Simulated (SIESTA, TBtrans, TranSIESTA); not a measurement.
# 4 layers of MgO(001) between Au(100) leads (partly relaxed at zero bias, lead layers held): electron transport, part 3 of 4

Which level of theory is enough for the transmission of 4 layers of MgO(001) between Au(100) leads (partly relaxed at zero bias, lead layers held)? The current runs along the third cell vector; the first and last atoms are layers of the leads.

SIESTA 5.4.2, TranSIESTA 5.4.2 and TBtrans 5.4.2; PBE, numerical atomic orbitals (DZP), PseudoDojo norm-conserving files converted to PSML; periodic bulk run (the session's first sound run).

So far. Step 3 (The electrode): SIESTA lists orbital radii in bohr. The longest on the lead's atoms, 6.13 bohr, is 3.24 Å, so two such orbitals overlap up to 6.49 Å; the nearest atoms of layers two apart are 10.63 Å apart. The projectors of the pseudopotentials let the Hamiltonian reach a little farther than the overlap. Step 4 (Self-consistent junction, 0 V): The open region is not held to a fixed charge; it ends 0.018 electron over neutrality, which is small.

## Step 5: T(E) at 0 V

This step: PBE, numerical atomic orbitals (DZP), PseudoDojo norm-conserving files converted to PSML; open system by non-equilibrium Green functions (TBtrans 5.4.2).

T(E) comes from the Green function of the saved Hamiltonian with both leads attached, energy by energy.

File TBT.fdf:

```
TS.Voltage 0 eV
%block TBT.k
  18 0 0 0.0
  0 18 0 0.0
  0 0 1 0.0
%endblock TBT.k
%block TBT.Contour.line
  from -0.62 eV to 0.62 eV
  delta 0.04 eV
  method mid-rule
%endblock TBT.Contour.line
TBT.T.Bulk true
TBT.DOS.Gf true
TBT.T.Eig 0
TBT.Elecs.Eta 0.0001 eV
%include DEV.fdf
```

The run is started by

```
$ OMP_NUM_THREADS=1 mpirun -n 8 tbtrans TBT.fdf > dzp.tbt0.out
```

Log:

```text
[set-up: chosen lines alone; mixer, timer, moment and ruler lines and repeats of a warning are left out throughout]
                           *  WELCOME TO TBtrans  *
reinit: Reading from file TBT.fdf
reinit: System Label: DEV
tbt: Number of transport k-points = 164
tbt: Electronic temperature (reference)             =  300.0000 K
tbt: No applied bias
tbt:           >> Electrodes <<
tbt: >> Left
tbt:   Chemical shift                               =    0.000000 eV
tbt:   Electronic temperature                       =  300.000000 K
tbt:   Electrode self-energy imaginary Eta          =  0.1000E-03 eV
tbt: >> Right
tbt:   Chemical shift                               =    0.000000 eV
tbt:   Electronic temperature                       =  300.000000 K
tbt:   Electrode self-energy imaginary Eta          =  0.1000E-03 eV
ts:              >> TBtrans contour <<
 Left principal cell is perfect!
 Right principal cell is perfect!
Region (12): [A]-device
  [ 5 -- 16 ]
  [ 1 -- 4 ]
  [ 5 -- 8 ]
  [ 17 -- 20 ]
  [ 13 -- 16 ]
Region (4): [TRI] device region
tbt: [memory] sum of electrode and sparse: 4.917 MB
tbt: Estimated file size of DEV.TBT.nc: 6.196 MB
[...]
Currents (ensure entire Fermi function window):
Left -> Right, V [V] / I [A]:  0.00000     V /  0.00000     A
Left -> Right, V [V] / P [W]:  0.00000     V /  0.00000     W
```

Elapsed: 35 s, on 8 MPI ranks of Arm Neoverse V2, shared host; peak memory 0.33 GiB.

This step gave:

| Property | Result |
| --- | --- |
| transmission at the Fermi level | 0.002169 |
| open channels of the lead | 0.9287 |
| conductance | 0.002171 G₀ |
| conductance per area | 1.93e12 S/m² |
| thermopower | 3.149 μV/K |

One spin. Table of transmission by energy, zero at the Fermi level:

```tsv
energy (eV)	transmission
-0.600	0.00301
-0.520	0.00287
-0.440	0.00274
-0.400	0.00268
-0.320	0.00255
-0.240	0.00244
-0.160	0.00234
-0.120	0.00229
-0.040	0.00221
0.000	0.00217
0.040	0.00213
0.120	0.00207
0.160	0.00204
0.240	0.00200
0.320	0.00196
0.400	0.00194
0.440	0.00194
0.520	0.00194
0.600	0.00196
```

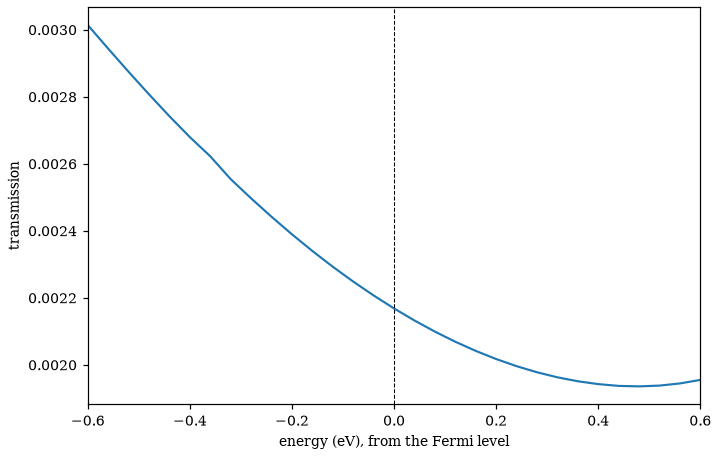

Transmission, plotted against energy.

At the mean Fermi level; k in fractions of b1, b2. Transmission by k, the first 40 of 164 rows:

```tsv
k1	k2	weight	t
-0.4444	0	0.006173	1.48e-4
-0.3889	0	0.006173	3.72e-5
-0.3333	0	0.006173	4.09e-4
-0.2778	0	0.006173	3.19e-4
-0.2222	0	0.006173	8.19e-5
-0.1667	0	0.006173	0.004147
-0.1111	0	0.006173	0.02092
-0.05556	0	0.006173	0.04954
0	0	0.003086	0.06421
0.5	0	0.003086	2.95e-14
-0.4444	0.05556	0.006173	1.01e-4
-0.3889	0.05556	0.006173	3.15e-5
-0.3333	0.05556	0.006173	3.18e-4
-0.2778	0.05556	0.006173	2.46e-4
-0.2222	0.05556	0.006173	5.58e-5
-0.1667	0.05556	0.006173	0.002969
-0.1111	0.05556	0.006173	0.01511
-0.05556	0.05556	0.006173	0.03698
0	0.05556	0.006173	0.04954
0.05556	0.05556	0.006173	0.03698
0.1111	0.05556	0.006173	0.01511
0.1667	0.05556	0.006173	0.002969
0.2222	0.05556	0.006173	5.58e-5
0.2778	0.05556	0.006173	2.46e-4
0.3333	0.05556	0.006173	3.18e-4
0.3889	0.05556	0.006173	3.15e-5
0.4444	0.05556	0.006173	1.01e-4
0.5	0.05556	0.006173	4.38e-13
-0.4444	0.1111	0.006173	2.98e-5
-0.3889	0.1111	0.006173	1.74e-5
-0.3333	0.1111	0.006173	1.41e-4
-0.2778	0.1111	0.006173	1.02e-4
-0.2222	0.1111	0.006173	2.27e-5
-0.1667	0.1111	0.006173	0.00115
-0.1111	0.1111	0.006173	0.005902
-0.05556	0.1111	0.006173	0.01511
0	0.1111	0.006173	0.02092
0.05556	0.1111	0.006173	0.01511
0.1111	0.1111	0.006173	0.005902
0.1667	0.1111	0.006173	0.00115
```

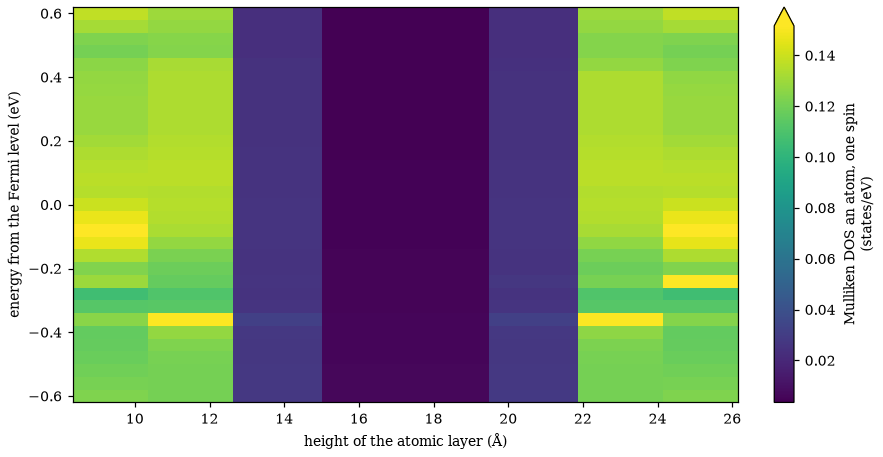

Mulliken DOS an atom, one spin over height of the atomic layer and energy from the Fermi level.

One spin. The open channels of the lead by energy, zero at the Fermi level:

```tsv
energy (eV)	open channels of the lead
-0.600	0.867
-0.520	0.867
-0.400	0.867
-0.320	0.879
-0.240	0.904
-0.120	0.929
-0.040	0.929
0.000	0.929
0.040	0.929
0.120	0.953
0.240	0.953
0.320	0.978
0.400	0.990
0.520	0.978
0.600	1.03
```

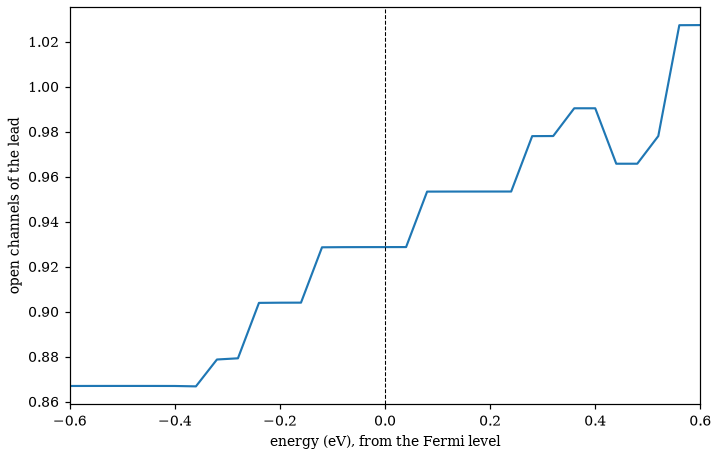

Open channels of the lead, plotted against energy.

One spin; device region. Table of density of states, device by energy, zero at the Fermi level; read off at these points:

```tsv
energy (eV)	density of states, device (states/eV)
-0.600	0.624
-0.520	0.613
-0.440	0.609
-0.400	0.618
-0.360	0.699
-0.320	0.574
-0.240	0.673
-0.160	0.630
-0.120	0.669
-0.080	0.690
-0.040	0.684
0.000	0.670
0.040	0.657
0.120	0.659
0.160	0.653
0.240	0.639
0.320	0.637
0.400	0.634
0.440	0.621
0.520	0.603
0.600	0.643
```

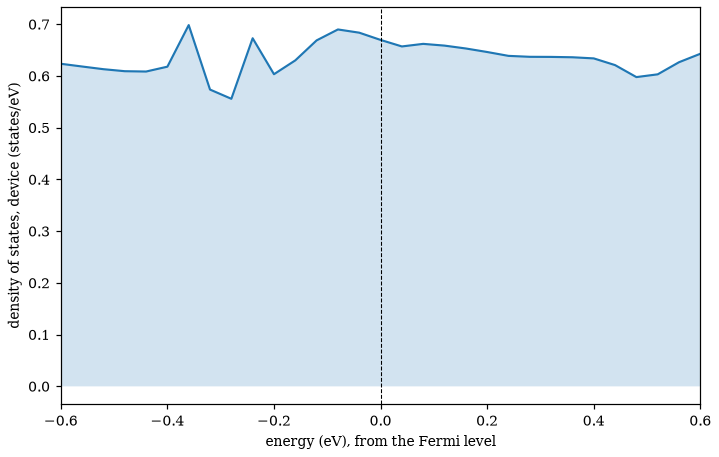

Density of states, device, plotted against energy.

The conductance is 0.00217 G0. The thermopower is positive, since T(E) falls through the Fermi level. By hand: With G0 = 2e²/h = 77.48 µS, G = 0.00217 × 77.48 µS = 0.168 µS, a resistance of 5.95 MΩ a cell. Mott's formula S = −(π²k²T/3e) d ln T/dE has the factor 7.33 µV/K × eV at 300 K; T(−0.05 eV) = 0.002218 and T(+0.05 eV) = 0.002124 give a slope of -0.430 per eV and S ≈ 3.15 µV/K, against 3.15 from the full integral. Per area that is a resistance of 0.517 Ω µm². The largest transmission lies at normal incidence, 0.064.

## Step 6: Self-consistent junction, 0 V, case periodic cell

This step: PBE, numerical atomic orbitals (DZP), PseudoDojo norm-conserving files converted to PSML; periodic run of the junction (SIESTA 5.4.2).

Changed here: periodic cell. A periodic run needs no contour and no self-energies in its cycle; at zero bias it agrees with the open one where the leads screen well.

File DEV.fdf:

```
SystemLabel DEV
NumberOfAtoms 20
NumberOfSpecies 3
%block ChemicalSpeciesLabel
  1 79 Au
  2 8 O
  3 12 Mg
%endblock ChemicalSpeciesLabel
LatticeConstant 1.0 Ang
%block LatticeVectors
  2.948635 0.000000 0.000000
  0.000000 2.948635 0.000000
  0.000000 0.000000 34.495000
%endblock LatticeVectors
AtomicCoordinatesFormat Ang
%block AtomicCoordinatesAndAtomicSpecies
  0.000000 0.000000 1.042500 1
  1.474318 1.474318 3.127500 1
  0.000000 0.000000 5.212500 1
  1.474318 1.474318 7.297500 1
  0.000002 0.000002 9.343119 1
  1.474317 1.474317 11.353540 1
  1.474319 1.474319 13.956898 2
  0.000007 0.000007 13.821785 3
  0.000004 0.000004 16.135297 2
  1.474318 1.474317 16.155972 3
  1.474313 1.474313 18.361932 2
  0.000002 0.000002 18.334854 3
  0.000002 0.000002 20.541870 2
  1.474322 1.474322 20.671877 3
  0.000002 0.000002 23.141924 1
  1.474321 1.474321 25.152017 1
  0.000000 0.000000 27.197500 1
  1.474318 1.474318 29.282500 1
  0.000000 0.000000 31.367500 1
  1.474318 1.474318 33.452500 1
%endblock AtomicCoordinatesAndAtomicSpecies
XC.Functional GGA
XC.Authors PBE
PAO.BasisSize DZP
PAO.EnergyShift 0.01 Ry
PAO.SplitNorm 0.15
Mesh.Cutoff 300 Ry
ElectronicTemperature 300 K
Spin non-polarized
MaxSCFIterations 200
SCF.MustConverge true
SCF.DM.Tolerance 0.0001
SCF.H.Tolerance 0.001 eV
SCF.Mixer.Method Pulay
SCF.Mixer.Weight 0.05
SCF.Mixer.History 10
WriteMullikenPop 1
%block kgrid.MonkhorstPack
  10 0 0 0.0
  0 10 0 0.0
  0 0 2 0.0
%endblock kgrid.MonkhorstPack
%block TS.Elecs
  Left
  Right
%endblock TS.Elecs
%block TS.Elec.Left
  HS ELEC.TSHS
  DM-init bulk
  chemical-potential Left
  semi-inf-direction -A3
  electrode-position 1
  bulk true
  Eta 0.0001 eV
  Out-of-core true
  tbt.Out-of-core false
%endblock TS.Elec.Left
%block TS.Elec.Right
  HS ELEC.TSHS
  DM-init bulk
  chemical-potential Right
  semi-inf-direction +A3
  electrode-position end -1
  bulk true
  Eta 0.0001 eV
  Out-of-core true
  tbt.Out-of-core false
%endblock TS.Elec.Right
%block TS.ChemPots
  Left
  Right
%endblock TS.ChemPots
%block TS.ChemPot.Left
  mu V/2
  contour.eq
    begin
      C-Left
      T-Left
    end
%endblock TS.ChemPot.Left
%block TS.Contour.C-Left
  part circle
  from -130.0 eV + V/2 to -10 kT + V/2
  points 40
  method g-legendre
%endblock TS.Contour.C-Left
%block TS.Contour.T-Left
  part tail
  from prev to inf
  points 10
  method g-fermi
%endblock TS.Contour.T-Left
%block TS.ChemPot.Right
  mu -V/2
  contour.eq
    begin
      C-Right
      T-Right
    end
%endblock TS.ChemPot.Right
%block TS.Contour.C-Right
  part circle
  from -130.0 eV - V/2 to -10 kT - V/2
  points 40
  method g-legendre
%endblock TS.Contour.C-Right
%block TS.Contour.T-Right
  part tail
  from prev to inf
  points 10
  method g-fermi
%endblock TS.Contour.T-Right
TS.Elecs.Neglect.Principal true
TS.Contours.Eq.Pole 2.5 eV
%block TS.Contours.nEq
  neq
%endblock TS.Contours.nEq
%block TS.Contour.nEq.neq
  part line
  from -|V|/2 - 5 kT to |V|/2 + 5 kT
  delta 0.02 eV
  method mid-rule
%endblock TS.Contour.nEq.neq
Diag.ParallelOverK true
SaveElectrostaticPotential true
DM.UseSaveDM true
SolutionMethod diagon
TS.HS.Save true
```

The run is started by

```
$ OMP_NUM_THREADS=1 mpirun -n 8 siesta DEV.fdf > periodic.scf0.out
```

Log:

```text
[...]
initatomlists: Number of atoms, orbitals, and projectors:     20   316   384
siesta: k-grid: Number of k-points = 116
Attempting to read DM from file... Failed...
InitMesh: MESH = 32 x 32 x 360 = 368640
[...]
iscf     Eharris(eV)        E_KS(eV)     FreeEng(eV)     dDmax    Ef(eV) dHmax(eV)
[...]
scf:   23   -56648.988122   -56648.988121   -56649.001466  0.000143 -2.568486  0.005987
   scf:   24   -56648.988122   -56648.988121   -56649.001466  0.000021 -2.568566  0.004441
   scf:   25   -56648.988124   -56648.988123   -56649.001468  0.000155 -2.568995  0.001338
   scf:   26   -56648.988123   -56648.988123   -56649.001468  0.000045 -2.569173  0.000736
[...]
SCF Convergence by DM+H criterion
max |DM_out - DM_in|         :     0.0000446945
max |H_out - H_in|      (eV) :     0.0007364011
SCF cycle converged after 26 iterations
siesta:         Total =  -56648.988123
siesta:         Fermi =      -2.569173
Job completed
```

The job ended after 61 s (8 MPI ranks; peak memory 1.6 GiB).

The potential energy less E_F, planar mean oscillates, so the rows of the table below give means over windows of 2.16 Å about each position, cut where the curve ends. Its first 14 maxima inside the range that stand out by 2 % of the span (Å: eV): 2.1: -0.951, 4.2: -0.971, 6.2: -0.971, 8.2: -1.49, 10.3: -1.55, 12.6: 0.965, 15.0: 1.31, 17.2: 0.642, 19.5: 1.33, 21.8: 0.979, 24.1: -1.55, 26.2: -1.32, 28.3: -0.971, 30.3: -0.971. Its first 14 minima: 1.1: -25.6, 3.1: -25.3, 5.2: -25.5, 7.3: -25.6, 9.4: -25.5, 11.3: -25.4, 13.9: -17.9, 16.2: -17.6, 18.3: -17.6, 20.6: -17.9, 23.1: -25.4, 25.1: -25.5, 27.1: -25.2, 29.3: -25.5.

Electrostatic, planar mean. Potential energy less E_F, planar mean against z; means over each step:

```tsv
z (Å)	potential energy less E_F, planar mean (eV)
1.08	-11.5
3.24	-11.6
5.40	-11.6
7.56	-11.8
9.72	-12.1
11.88	-10.4
14.04	-6.52
16.20	-6.25
18.36	-6.22
20.52	-6.55
22.68	-10.6
24.84	-12.0
27.00	-11.7
29.16	-11.5
31.32	-11.5
33.48	-12.4
```

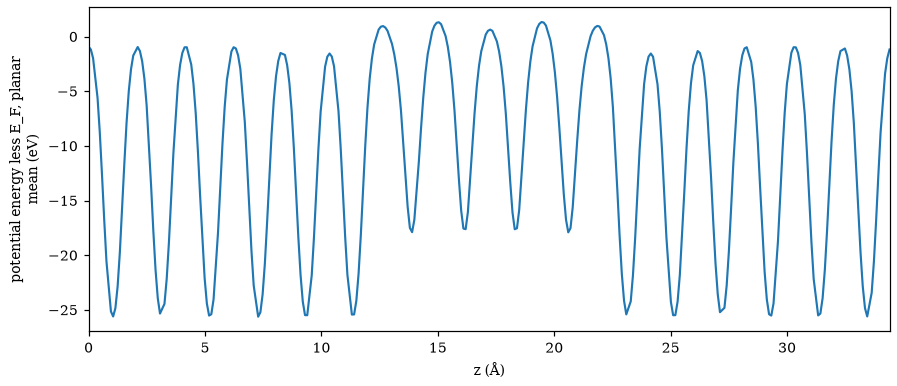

Potential energy less E_F, planar mean, plotted against z.

Counted from each run's Fermi level, the end layer's on-site energies lie 0.017 eV from those of the bulk electrode, a small step on average. The largest force on an atom between the electrode layers is 0.60 eV/Å.

## Step 7: Transmission at zero bias, case periodic cell

This step: PBE, numerical atomic orbitals (DZP), PseudoDojo norm-conserving files converted to PSML; Hamiltonian of the periodic cell between leads' self-energies (TBtrans 5.4.2).

Edit TBT.fdf of step 5 so:

```diff
@@ -1,2 +1,3 @@
 TS.Voltage 0 eV
+TBT.HS DEV.TSHS
 %block TBT.k
```

The run is started by

```
$ OMP_NUM_THREADS=1 mpirun -n 8 tbtrans TBT.fdf > periodic.tbt0.out
```

Log:

```text
[set-up: chosen lines alone; mixer, timer, moment and ruler lines and repeats of a warning are left out throughout]
                           *  WELCOME TO TBtrans  *
reinit: Reading from file TBT.fdf
reinit: System Label: DEV
tbt: Number of transport k-points = 164
tbt: Electronic temperature (reference)             =  300.0000 K
tbt: No applied bias
tbt:           >> Electrodes <<
tbt: >> Left
tbt:   Chemical shift                               =    0.000000 eV
tbt:   Electronic temperature                       =  300.000000 K
[...]
tbt:   Electronic temperature                       =  300.000000 K
tbt:   Electrode self-energy imaginary Eta          =  0.1000E-03 eV
ts:              >> TBtrans contour <<
 Left principal cell is perfect!
 Right principal cell is perfect!
Region (12): [A]-device
  [ 5 -- 16 ]
  [ 1 -- 4 ]
  [ 5 -- 8 ]
  [ 17 -- 20 ]
  [ 13 -- 16 ]
Region (4): [TRI] device region
tbt: [memory] sum of electrode and sparse: 4.917 MB
tbt: Estimated file size of DEV.TBT.nc: 6.196 MB
[...]
Currents (ensure entire Fermi function window):
Left -> Right, V [V] / I [A]:  0.00000     V /  0.00000     A
Left -> Right, V [V] / P [W]:  0.00000     V /  0.00000     W
```

Run time: 35 s. Hardware: 8 MPI ranks; peak memory 0.33 GiB.

One spin. Transmission against energy, zero at the Fermi level:

```tsv
energy (eV)	transmission
-0.600	0.00274
-0.480	0.00252
-0.320	0.00228
-0.200	0.00213
-0.080	0.00202
0.000	0.00197
0.080	0.00192
0.200	0.00188
0.320	0.00187
0.480	0.00191
0.600	0.00198
```

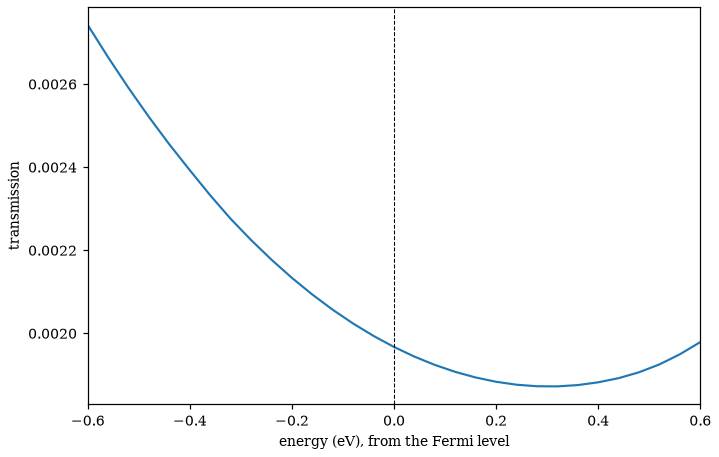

Transmission against energy.

The conductance is 0.00197 G0, 9.3 % under that of the case PBE, DZP. The thermopower is positive, since T(E) falls through the Fermi level. By hand: Mott's formula S = −(π²k²T/3e) d ln T/dE has the factor 7.33 µV/K × eV at 300 K; T(−0.05 eV) = 0.002001 and T(+0.05 eV) = 0.001939 give a slope of -0.316 per eV and S ≈ 2.31 µV/K, against 2.31 from the full integral. Per area that is a resistance of 0.570 Ω µm².

## Step 8: Self-consistent junction, 0 V, case basis SZP, periodic cell

This step: PBE, numerical atomic orbitals (SZP), PseudoDojo norm-conserving files converted to PSML; periodic run of the junction (SIESTA 5.4.2).

Changed here: basis SZP, periodic cell. A smaller basis is cheaper as a rule and a larger one more complete; the conductance shows what that is worth. The electrode was run again at this level first.

Edit DEV.fdf of step 6 so:

```diff
@@ -39,3 +39,3 @@
 XC.Authors PBE
-PAO.BasisSize DZP
+PAO.BasisSize SZP
 PAO.EnergyShift 0.01 Ry
```

The run is started by

```
$ OMP_NUM_THREADS=1 mpirun -n 8 siesta DEV.fdf > szp.scf0.out
```

Log:

```text
[...]
initatomlists: Number of atoms, orbitals, and projectors:     20   224   384
siesta: k-grid: Number of k-points = 116
Attempting to read DM from file... Failed...
InitMesh: MESH = 32 x 32 x 360 = 368640
[...]
iscf     Eharris(eV)        E_KS(eV)     FreeEng(eV)     dDmax    Ef(eV) dHmax(eV)
[...]
scf:   23   -56641.076117   -56641.076120   -56641.089810  0.000079 -2.357467  0.001343
   scf:   24   -56641.076119   -56641.076119   -56641.089810  0.000010 -2.357513  0.001261
   scf:   25   -56641.076119   -56641.076119   -56641.089811  0.000028 -2.357646  0.001023
   scf:   26   -56641.076119   -56641.076119   -56641.089811  0.000044 -2.357829  0.000660
[...]
SCF Convergence by DM+H criterion
max |DM_out - DM_in|         :     0.0000441448
max |H_out - H_in|      (eV) :     0.0006601021
SCF cycle converged after 26 iterations
siesta:         Total =  -56641.076119
siesta:         Fermi =      -2.357829
Job completed
```

Wall time 29 s (8 MPI ranks); peak memory 1.5 GiB.

The potential energy less E_F, planar mean oscillates, so the rows of the table below give means over windows of 2.16 Å about each position, cut where the curve ends. Its first 14 maxima inside the range that stand out by 2 % of the span (Å: eV): 2.1: -0.924, 4.2: -0.943, 6.2: -0.942, 8.2: -1.47, 10.3: -1.54, 12.6: 0.678, 15.0: 0.563, 17.2: -0.169, 19.5: 0.587, 21.8: 0.693, 24.1: -1.54, 26.2: -1.29, 28.3: -0.942, 30.3: -0.943. Its first 14 minima: 1.1: -25.7, 3.1: -25.4, 5.2: -25.6, 7.3: -25.7, 9.4: -25.6, 11.3: -25.6, 13.9: -18.4, 16.2: -18.2, 18.3: -18.2, 20.6: -18.4, 23.1: -25.6, 25.1: -25.6, 27.1: -25.3, 29.3: -25.6.

Electrostatic, planar mean. The potential energy less E_F, planar mean by z; means over each step:

```tsv
z (Å)	potential energy less E_F, planar mean (eV)
1.08	-11.6
3.24	-11.6
5.40	-11.6
7.56	-11.8
9.72	-12.2
11.88	-10.6
14.04	-7.09
16.20	-6.96
18.36	-6.93
20.52	-7.11
22.68	-10.8
24.84	-12.1
27.00	-11.8
29.16	-11.6
31.32	-11.6
33.48	-12.4
```

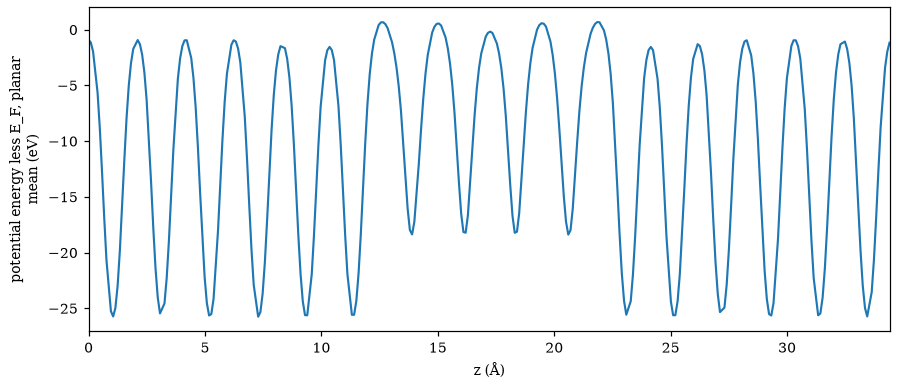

Potential energy less E_F, planar mean against z.

Counted from each run's Fermi level, the end layer's on-site energies lie 0.023 eV from those of the bulk electrode, a small step on average. The largest force on an atom between the electrode layers is 0.46 eV/Å.

(Part 3 of 4 ends here.)

[Logs are printed without paths, hosts, clocks, repeated set-up lines and the standing remarks that a program may print on its own settings, such as how far it seeks lower states.]

[Hosts, paths, dates, database ids (printed as entryN), source tags and the programs' standing remarks are cut or masked in the printed files.]

[The hand estimate by Mott's formula is printed only where it lies within 25 % of the full integral.]
